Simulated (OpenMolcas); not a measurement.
# A workflow on C2H6Si (SMILES CC[SiH]), part 2 of 3

OpenMolcas 26.06.

### Step 5. The energy along one coordinate at SC-NEVPT2(2,2)/ANO-R1 (sfX2C, RICD fitting, pt2 variant SC-NEVPT2) (run 4)

Contents of step4.inp:

```
* C2H6Si NEVPT2
>>> COPY $CurrDir/step2.RasOrb $Project.RasOrb
>>> ForEach K in (1, 2, 3, 4, 5, 6, 7, 8, 9)
&GATEWAY
Coord=$CurrDir/point$K.xyz
Basis=ANO-R1
Group=NoSym
RICD
&SEWARD
&RASSCF
FileOrb=$Project.RasOrb
Spin=1
Nactel=2 0 0
Inactive=15
Ras2=2
OrbListing=Nothing
&CASPT2
SC-NEVPT2
Frozen=7
>>> EndDo
```

Run with:

```
$ export MOLCAS_MEM=1860
$ pymolcas step4.inp > step4.log
```

Output:

```text
--- Start Module: gateway ---

                                              &GATEWAY

                       available to each process: 1.9 GB of memory, 1 thread

++    Symmetry information:
      ---------------------

                    Character Table for C1

                             E
                    a        1  x, y, xy, Rz, z, xz, Ry, yz, Rx, I
--

++    Basis set information:
      ----------------------

      Basis set label: C.ANO-R...3S2P1D.

      Electronic valence basis set:
      ------------------
      Associated Effective Charge   6.000000 au
      Associated Actual Charge      6.000000 au
      Nuclear Model: Finite nucleus - Gaussian distribution
        Gaussian exponent, Xi/bohr**(-2):  6.80775E+08

      Shell  nPrim  nBasis  Cartesian Spherical Contaminant
         s      12       3        X
         p       7       2        X
         d       3       1                 X

      Basis set label: SI.ANO-R...4S3P1D.

      Electronic valence basis set:
      ------------------
      Associated Effective Charge  14.000000 au
      Associated Actual Charge     14.000000 au
      Nuclear Model: Finite nucleus - Gaussian distribution
        Gaussian exponent, Xi/bohr**(-2):  4.34677E+08

      Shell  nPrim  nBasis  Cartesian Spherical Contaminant
         s      16       4        X
         p      11       3        X
         d       7       1                 X

      Basis set label: H.ANO-R...2S1P.

      Electronic valence basis set:
      ------------------
      Associated Effective Charge   1.000000 au
      Associated Actual Charge      1.000000 au
      Nuclear Model: Finite nucleus - Gaussian distribution
        Gaussian exponent, Xi/bohr**(-2):  2.12482E+09

      Shell  nPrim  nBasis  Cartesian Spherical Contaminant
         s       7       2        X
         p       4       1        X
--

++    Molecular structure info:
      -------------------------

                    ************************************************
                    **** Cartesian Coordinates / bohr, angstrom ****
                    ************************************************

     Center  Label                x              y              z                     x              y              z
        1      C1              -0.929881       0.736689      -0.987170             -0.492072       0.389839      -0.522388
        2      C2               0.800110      -1.065428      -0.300277              0.423400      -0.563800      -0.158900
        3      SI3              2.787535      -0.677845       2.643160              1.475100      -0.358700       1.398700
[... 5 lines of this table left out ...]
        9      H9               0.757969       0.775922       4.110721              0.401100       0.410600       2.175300

                    ***************************************
                    *    InterNuclear Distances / bohr    *
                    ***************************************

               1 C1            2 C2            3 SI3           4 H4            5 H5            6 H6
    1 C1       0.000000
    2 C2       2.590814        0.000000
    3 SI3      5.385108        3.572660        0.000000
    4 H4       2.067178        3.873728        7.196338        0.000000
[... 4 lines of this table left out ...]
    9 H9       5.370184        4.780089        2.895913        7.305192        5.961781        4.611743

               7 H7            8 H8            9 H9
    7 H7       0.000000
    8 H8       3.287602        0.000000
    9 H9       6.589394        5.366650        0.000000

                    *******************************************
                    *    InterNuclear Distances / angstrom    *
                    *******************************************

               1 C1            2 C2            3 SI3           4 H4            5 H5            6 H6
    1 C1       0.000000
    2 C2       1.371000        0.000000
    3 SI3      2.849676        1.890570        0.000000
    4 H4       1.093904        2.049888        3.808138        0.000000
[... 4 lines of this table left out ...]
    9 H9       2.841779        2.529514        1.532451        3.865741        3.154839        2.440429

               7 H7            8 H8            9 H9
    7 H7       0.000000
    8 H8       1.739724        0.000000
    9 H9       3.486957        2.839909        0.000000

                    **************************************
                    *    Valence Bond Angles / degree    *
                    **************************************
                          Atom centers                 Phi
                      2 C2       1 C1       4 H4       112.04
                      2 C2       1 C1       5 H5       111.08
                      2 C2       1 C1       6 H6       110.96
                      4 H4       1 C1       5 H5       107.14
                      4 H4       1 C1       6 H6       108.13
                      5 H5       1 C1       6 H6       107.26
                      1 C1       2 C2       7 H7       111.67
                      1 C1       2 C2       8 H8       109.76
                      7 H7       2 C2       8 H8       104.10

[... 138 lines left out ...]
                                         RASSCF iterations: Energy and convergence statistics
[... 22 lines left out ...]
      conf/sym  11     Coeff  Weight
[... 24 lines left out ...]
      Final state energy(ies):
[... 86 lines left out ...]
      Spin density orbitals for root   1 are written to the SPDORB.1 file
[... 93 lines left out ...]
      Reference energy:        -368.7523038349
[... 16 lines left out ...]
      Total energy:            -369.1167814882
[... 295 lines left out ...]
      Convergence after 10 iterations
[... 16 lines left out ...]
      Natural orbitals and occupation numbers for root  1
[... 23 lines left out ...]
::    RASSCF root number  1 Total energy:   -368.77398353
[... 96 lines left out ...]
 ###    WARNING: User changed nr of frozen orbitals.                         ###
[... 84 lines left out ...]
      Total energy:            -369.1366223741
[... 15 lines left out ...]
      Reference weight:           0.87557
[... 285 lines left out ...]
      Note: transformation to natural orbitals
[... 12 lines left out ...]
      *                                                    Final results                                                     *
[... 20 lines left out ...]
      Von Neumann Entropy (Root   1) =  0.10031
[... 141 lines left out ...]
      Imaginary shift                            0.00
[... 40 lines left out ...]
      Reference weight:           0.87402
[... 27 lines left out ...]
::    SC-NEVPT2 Root  1     Total energy:   -369.12987830
[... 274 lines left out ...]
      printout of CI-coefficients larger than  0.05 for root  1
[... 12 lines left out ...]
++    Final optimization conditions:
[... 46 lines left out ...]
      Dipole Moment (debye):
[... 130 lines left out ...]
 Compute H0 matrices for state    1
[... 29 lines left out ...]
  FINAL SC-NEVPT2 RESULT:
[... 205 lines left out ...]
      Nuclear repulsion energy =   86.41467977
[... 90 lines left out ...]
      energy=    -368.700035
[... 15 lines left out ...]
      RASSCF energy for state  1                   -368.70003531
[... 95 lines left out ...]
      Natural orbitals for root   1 are written to the RASORB.1 file
[... 92 lines left out ...]
  FINAL PC-NEVPT2 RESULT:
[... 15 lines left out ...]
      Reference energy:        -368.7000353108
[... 272 lines left out ...]
                                         RASSCF iterations: Energy and convergence statistics
[... 22 lines left out ...]
      conf/sym  11     Coeff  Weight
[... 24 lines left out ...]
      Final state energy(ies):
[... 86 lines left out ...]
      Spin density orbitals for root   1 are written to the SPDORB.1 file
[... 93 lines left out ...]
      Reference energy:        -368.6617572429
[... 16 lines left out ...]
      Total energy:            -369.0116640491
[... 279 lines left out ...]
      Convergence after 15 iterations
[... 16 lines left out ...]
      Natural orbitals and occupation numbers for root  1
[... 23 lines left out ...]
::    RASSCF root number  1 Total energy:   -368.63907436
[... 95 lines left out ...]
 ###    WARNING: User changed nr of frozen orbitals.                         ###
[... 84 lines left out ...]
      Total energy:            -368.9843413965
[... 15 lines left out ...]
      Reference weight:           0.87355
[... 285 lines left out ...]
      Note: transformation to natural orbitals
[... 12 lines left out ...]
      *                                                    Final results                                                     *
[... 20 lines left out ...]
      Von Neumann Entropy (Root   1) =  0.96425
[... 140 lines left out ...]
      Imaginary shift                            0.00
[... 40 lines left out ...]
      Reference weight:           0.87416
[... 27 lines left out ...]
::    SC-NEVPT2 Root  1     Total energy:   -368.97268355
[... 274 lines left out ...]
      printout of CI-coefficients larger than  0.05 for root  1
[... 12 lines left out ...]
++    Final optimization conditions:
[... 46 lines left out ...]
      Dipole Moment (debye):
[... 11 lines left out ...]
      LoProp population analysis for root number:  1
      -----------------------------------------------

++    LoProp analysis:
      ----------------

++    Static properties:
      ------------------

      LoProp Charges per center

                   C1       C2       SI3      H4       H5       H6       H7       H8       H9
      Nuclear      6.0000   6.0000  14.0000   1.0000   1.0000   1.0000   1.0000   1.0000   1.0000
      Electronic  -6.7269  -6.7242 -13.6378  -0.7584  -0.7584  -0.7568  -0.7627  -0.7826  -1.0923

      Total       -0.7269  -0.7242   0.3622   0.2416   0.2416   0.2432   0.2373   0.2174  -0.0923
--

      Natural Bond Order analysis for root number:  1

++    Natural Bond Order analysis
      ---------------------------
      Based on LoProp computed density
      -------------------------------------------------------------------------------------
      Atom A       Atom B       Bond Order
        SI3          H9             0.816
      -------------------------------------------------------------------------------------
      NBO located      1.632 electrons involved in    1 bonds.
      NBO located      0.997 non-bonded electrons on atom C1
      NBO located      0.998 non-bonded electrons on atom C2
      NBO located      0.952 non-bonded electrons on atom SI3
      NBO located      0.998 non-bonded electrons on atom SI3
      NBO located      1.000 non-bonded electrons on atom SI3
      NBO located      0.999 non-bonded electrons on atom SI3
      NBO located      1.000 non-bonded electrons on atom SI3
      The remaining    9.995 electrons are to be considered as diffuse
--

--

      Average orbitals are written to the RASORB file
      Natural orbitals for root   1 are written to the RASORB.1 file
      Spin density orbitals for root   1 are written to the SPDORB.1 file

--- Stop Module: rasscf /rc=_RC_ALL_IS_WELL_ ---
--- Module rasscf spent 1 second ---

--- Start Module: caspt2 ---

                                              &CASPT2

                       available to each process: 1.9 GB of memory, 1 thread

 ###############################################################################
 ###    WARNING: User changed nr of frozen orbitals.                         ###
 ###############################################################################

++    Wave function specifications:
      -----------------------------

      Number of closed shell electrons          16
      Number of electrons in active shells       2
      Max number of holes in RAS1 space          0
      Max number of electrons in RAS3 space      0
      Number of inactive orbitals                8
      Number of active orbitals                  2
      Number of secondary orbitals              59
      Spin quantum number                      0.0
      State symmetry                             1
      Number of CSFs                             3
      Number of CASSCF root(s) available         1
      NEVPT2 state passed to geometry opt.       1
      A file JOBMIX will be created
      This is a CASSCF or RASSCF reference function
--

++    Orbital specifications:
      -----------------------

      Symmetry species                           1
                                                 a
      Frozen orbitals                            7
      Inactive orbitals                          8
      Active orbitals                            2
      Secondary orbitals                        59
      Deleted orbitals                           0
      Number of basis functions                 76
--

++    NEVPT2 specifications:
      ----------------------

      Type of calculation                        SS-NEVPT2
      Internal contraction for energies          partially and strongly contracted
                                                 (PC-NEVPT2 and SC-NEVPT2)
      Denominator threshold for SC-NEVPT2        1.00E-09
      Fock operator                              state-specific
      0th-order Hamiltonian                      DYALL
      IPEA shift                                 0.00
      Real shift                                 0.00
      Imaginary shift                            0.00
      The input orbitals will be transformed to quasi-canonical
--

--------------------------------------------------------------------------------
 Estimated memory requirements:
  POLY3 :                   250070
  RHS:                      396484
  SIGMA :                   377440
  PRPCTL:                        0
 Available workspace:    232486788

++ NEVPT2 computation for group   1

********************************************************************************
 Multi-State initialization phase begins for group   1
--------------------------------------------------------------------------------
********************************************************************************
 Compute H0 matrices for state    1
--------------------------------------------------------------------------------
--------------------------------------------------------------------------------
 H0 matrices have been computed.

********************************************************************************
  NEVPT2 EQUATION SOLUTION
--------------------------------------------------------------------------------

  Total nr of NEVPT2 parameters:
   Before reduction:      186345
   After  reduction:      178704

 Variance of |WF0>:       0.9693049647
-----------------------------------------------------------------------------------------------------------------------------

  FINAL PC-NEVPT2 RESULT:

      Reference energy:        -368.6286072968
      E2 (Non-variational):      -0.3413905392
      E2 (Variational):          -0.3413905392
      Total energy:            -368.9699978360
      Residual norm:              0.0000000000
      Reference weight:           0.87447

      Contributions to the PC-NEVPT2 correlation energy
      Active & Virtual Only:         -0.0000235035
      One Inactive Excited:          -0.0727600531
      Two Inactive Excited:          -0.2686069827

  FINAL SC-NEVPT2 RESULT:

      Reference energy:        -368.6286072968
      E2 (Non-variational):      -0.3413728870
      E2 (Variational):          -0.3413728870
      Total energy:            -368.9699801838
      Residual norm:              0.0000000000
      Reference weight:           0.87451

      Contributions to the SC-NEVPT2 correlation energy
      Active & Virtual only:         -0.0000235339
      One Inactive Excited:          -0.0727425795
      Two Inactive Excited:          -0.2686067736

   (Skip denominator check etc. with SC-NEVPT2 wavefunction)

   (Skipping property calculation,
    use PROP keyword to activate)
--

  Total SC-NEVPT2 energies:
::    SC-NEVPT2 Root  1     Total energy:   -368.96998018

  A NEW JOBIPH FILE NAMED 'JOBMIX' IS PREPARED.
********************************************************************************
--- Stop Module: caspt2 /rc=_RC_ALL_IS_WELL_ ---

>>> END FOREACH

.##################.
.# Happy landing! #.
.##################.

    Timing: Wall=47.96 User=41.59 System=6.18
```

It took 49 s on 1 thread of Arm Neoverse V1, shared host; peak memory 0.081 GiB.

The scan, from its lowest point:

```
C2–C1 (Å)  energy (kJ/mol)
    1.371             51.9
    1.523              0.0
    1.675             17.5
    1.904             95.1
    2.208            213.5
    2.589            327.9
    3.046            400.0
    3.655            430.2
    4.569            437.3
```

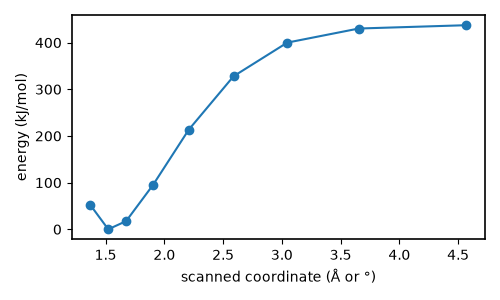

Energy along the scan.

[end of part 2 of 3]
